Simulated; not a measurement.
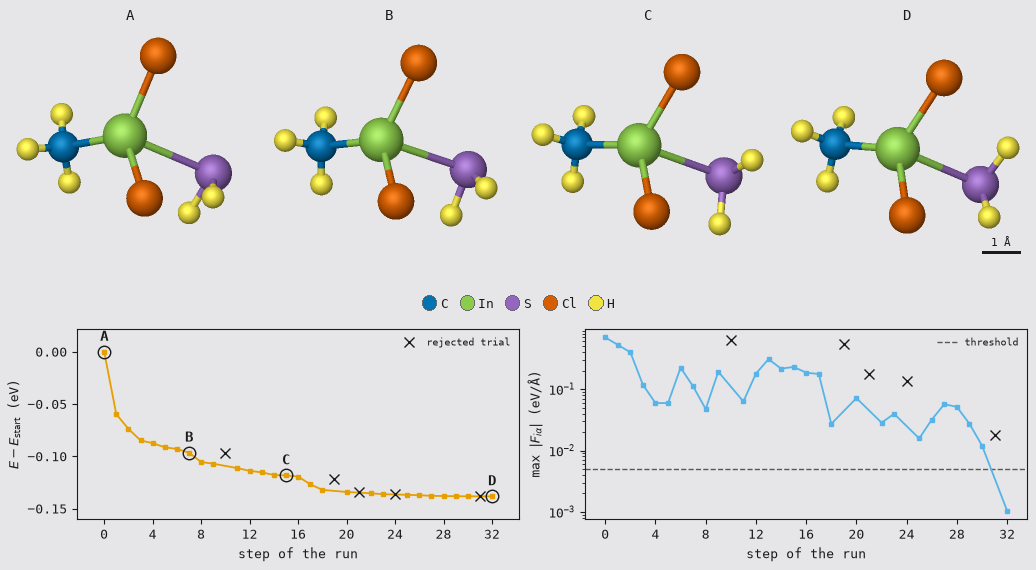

Frames of a relaxation of CH$_{5}$Cl$_{2}$InS, marked on the history of the run. The picture is a ball-and-stick view, seen from a free direction.

The start comes from PBE-D4/def2-SVP.

All numbers below come from RKS PBE0-D4/def2-TZVP.

The input:
```yaml
crystal:
  periodic: [false, false, false]
  atoms:
    - {symbol: C, position_ang: [-1.705391, -0.266454, 0.568148]}
    - {symbol: In, position_ang: [-0.155925, 0.226008, -0.853433]}
    - {symbol: S, position_ang: [2.287124, -0.755455, 0.231733]}
    - {symbol: Cl, position_ang: [0.064695, -0.727256, -3.021594]}
    - {symbol: Cl, position_ang: [0.965595, 2.371660, -0.780123]}
    - {symbol: H, position_ang: [-2.060688, -1.295623, 0.375471]}
    - {symbol: H, position_ang: [-1.297610, -0.183145, 1.592843]}
    - {symbol: H, position_ang: [-2.537542, 0.451360, 0.439629]}
    - {symbol: H, position_ang: [1.965129, -0.433007, 1.517417]}
    - {symbol: H, position_ang: [2.557614, 0.560711, -0.067191]}
basis:
  gaussian: {orbitals: def2-TZVP}
hamiltonian: {xc: pbe0, dispersion: d4}
relax: {f_tol: 0.005, max_steps: 150}
```

Run as
```bash
dft run in.yaml --threads 4 --pin off --events-out ev --progress --plain --max-ram 11315MiB
```

Q: What happens along the run?

A: Over 27 accepted moves (32 points after the start) the energy falls by 0.138 eV. The largest force component goes from 0.7 to 0.001 eV/Å. The line search rejected the trial steps at points 10, 19, 21, 24, 31 of the run, counted from 0. H10 moves most after the best rigid fit: 1.65 Å. By element the largest moves are H 1.65 Å, Cl 0.63 Å, S 0.46 Å, In 0.38 Å, C 0.15 Å. Among the contacts that change: In2–Cl5 2.422 → 2.357 Å, In2–S3 2.848 → 2.802 Å, S3–H10 1.377 → 1.346 Å, C1–In2 2.160 → 2.130 Å. Bond angles that change, for instance: In2–S3–H10 75.9° → 87.6°, S3–In2–Cl5 84.1° → 90.8°, In2–S3–H9 94.3° → 87.6°. Among other motions, groups turn about In2–S3 by about 95°. From step 0 to 7: H10 moves most (0.46 Å), energy −0.096 eV. From step 7 to 15: H10 moves most (0.79 Å), energy −0.022 eV. From step 15 to 32: H9 moves most (0.62 Å), energy −0.020 eV.

| step | E − E(0), eV | largest force component, eV/Å | note |
| --- | --- | --- | --- |
| 0 | 0.0000 | 0.6983 |  |
| 1 | -0.0596 | 0.5288 |  |
| 2 | -0.0736 | 0.3992 |  |
| 3 | -0.0847 | 0.1178 |  |
| 4 | -0.0873 | 0.0594 |  |
| 5 | -0.0912 | 0.0595 |  |
| 6 | -0.0928 | 0.2243 |  |
| 7 | -0.0964 | 0.1107 |  |
| 8 | -0.1054 | 0.0473 |  |
| 9 | -0.1069 | 0.1928 |  |
| 10 | -0.0966 | 0.6407 | rejected |
| 11 | -0.1112 | 0.0630 |  |
| 12 | -0.1138 | 0.1799 |  |
| 13 | -0.1152 | 0.3089 |  |
| 15 | -0.1182 | 0.2307 |  |
| 16 | -0.1192 | 0.1861 |  |
| 17 | -0.1265 | 0.1769 |  |
| 18 | -0.1320 | 0.0272 |  |
| 19 | -0.1214 | 0.5404 | rejected |
| 20 | -0.1340 | 0.0715 |  |
| 22 | -0.1352 | 0.0285 |  |
| 23 | -0.1361 | 0.0396 |  |
| 24 | -0.1360 | 0.1349 | rejected |
| 25 | -0.1367 | 0.0157 |  |
| 26 | -0.1371 | 0.0320 |  |
| 27 | -0.1376 | 0.0570 |  |
| 29 | -0.1380 | 0.0273 |  |
| 30 | -0.1381 | 0.0120 |  |
| 31 | -0.1380 | 0.0182 | rejected |
| 32 | -0.1382 | 0.0010 |  |
